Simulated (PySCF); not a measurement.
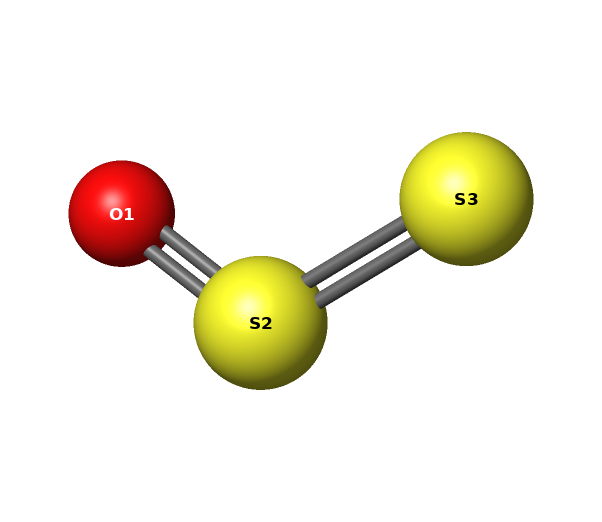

Computed geometry: PBE0-D3(BJ)/def2-SVP optimisation. No frequency run is at hand to confirm it as a minimum. Electric field gradients from the ground-state density, B3LYP/cc-pVTZ (PySCF 2.14.0), non-relativistic apart from any core potentials.

Give the largest field-gradient component, the quadrupole coupling constant and the asymmetry for 17O at O1 (Q = −25.6 mb), 33S at S2 (Q = −67.81 mb), 33S at S3 (Q = −67.81 mb).

```csv
atom,V_zz (a.u.),e²qQ/h (MHz),η
O1,−1.522,9.16,0.11
S2,−1.507,24.0,0.39
S3,−2.356,37.5,0.01
```

Time and hardware: the B3LYP/cc-pVTZ indirect spin-spin coupling run behind this took 6.7 s (wall time) on one thread of AMD EPYC 7R43. Shared host.
